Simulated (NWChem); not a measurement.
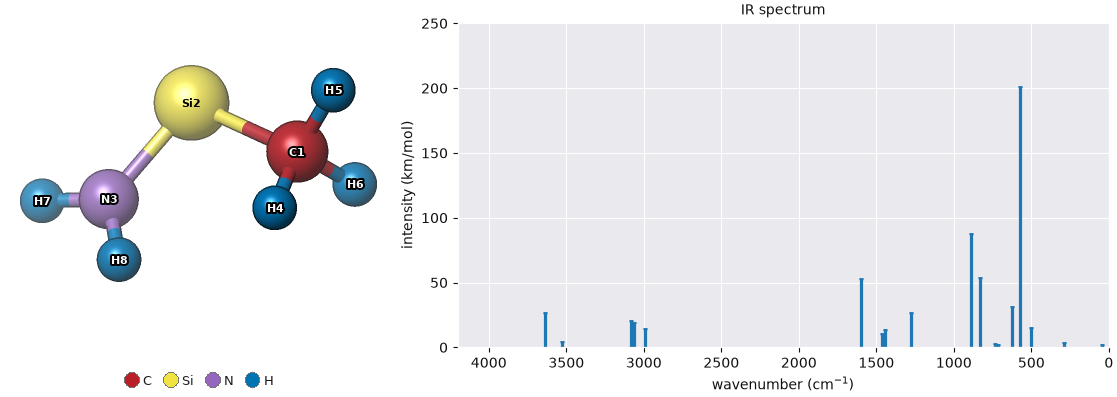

Infrared spectrum of CH₅NSi, SMILES C[Si]N. Unscaled harmonic wavenumbers and double-harmonic intensities, B3LYP/6-311G(d,p) (dispersion D3(BJ)) in NWChem, at a geometry relaxed at this level, isolated molecule.

Q: Which is the highest mode?

A: 3638.9 cm⁻¹ (25.9 km/mol).

Q: Which lines are the most intense?

A: 570.5 cm⁻¹ (200.4 km/mol), 890.1 cm⁻¹ (86.3 km/mol) and 831.8 cm⁻¹ (52.7 km/mol).

Q: List the modes.

A:
| cm⁻¹ | km/mol |
| --- | --- |
| 41.9 | 1.0 |
| 287.7 | 2.8 |
| 503.1 | 13.8 |
| 570.5 | 200.4 |
| 622.3 | 30.7 |
| 718.3 | 1.2 |
| 736.2 | 1.5 |
| 831.8 | 52.7 |
| 890.1 | 86.3 |
| 1275.0 | 25.6 |
| 1443.2 | 12.6 |
| 1462.4 | 9.3 |
| 1598.0 | 52.0 |
| 2994.7 | 13.7 |
| 3060.2 | 18.3 |
| 3083.6 | 19.5 |
| 3530.4 | 3.2 |
| 3638.9 | 25.9 |

Note: closed-shell singlet; other spin states weren't compared here.

The NWChem run behind this (8 atoms in its input) took 3.8 min (wall time) on one thread of AMD EPYC 7B13 (Zen 3). Launch command: `nwchem ch5nsi.nw > ch5nsi.out`. The host was shared with other jobs, which can slow a run.
